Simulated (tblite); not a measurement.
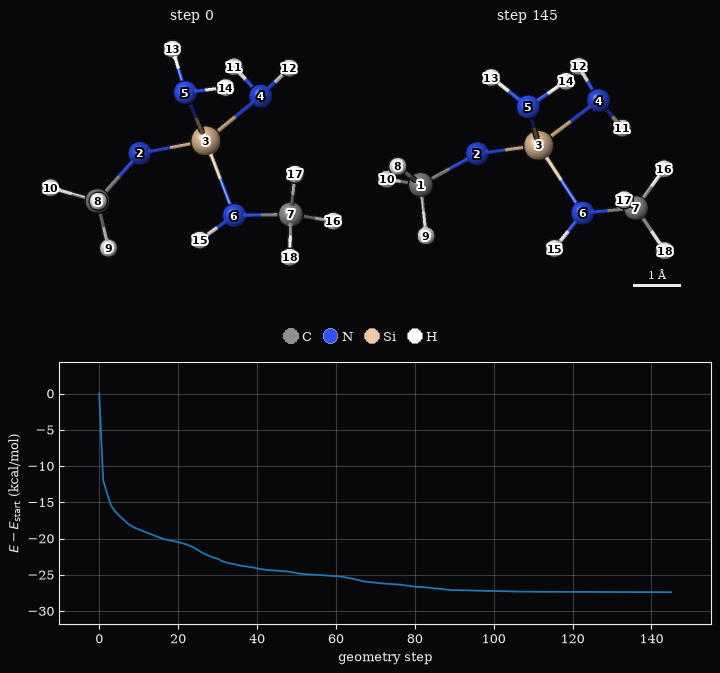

First and last geometry of a relaxation of C2H11N4Si (charge −1), with the history of the run. A ball-and-stick model, seen at a tilt.

These are results of tblite, GFN2-xTB geometry optimisation, gas phase, not measurements. 

**What do the curves and the structures tell?**

It converged. The atom that moves furthest after the best rigid fit is H11 (1.73 Å). By element the largest moves are H 1.73 Å, C 0.45 Å, N 0.41 Å, Si 0.12 Å. Near-neighbour distances that change, for instance: N2–Si3 1.780 → 1.653 Å, N5–H13 1.057 → 1.011 Å, C1–N2 1.470 → 1.424 Å, C7–H16 1.134 → 1.089 Å. Among the angles between lasting bonds that change: N4–Si3–N6 113.6° → 99.7°, C1–N2–Si3 112.0° → 125.3°, N2–Si3–N6 107.3° → 118.6°. Among other motions, groups turn about Si3–N4 by about 115°, N6–C7 by about 40°, Si3–N5 by about 35°. Over 145 geometry steps the energy falls by 27.4 kcal/mol. Cost: 1.6 s on 1 thread of Intel(R) Xeon(R) Processor, on a shared host.
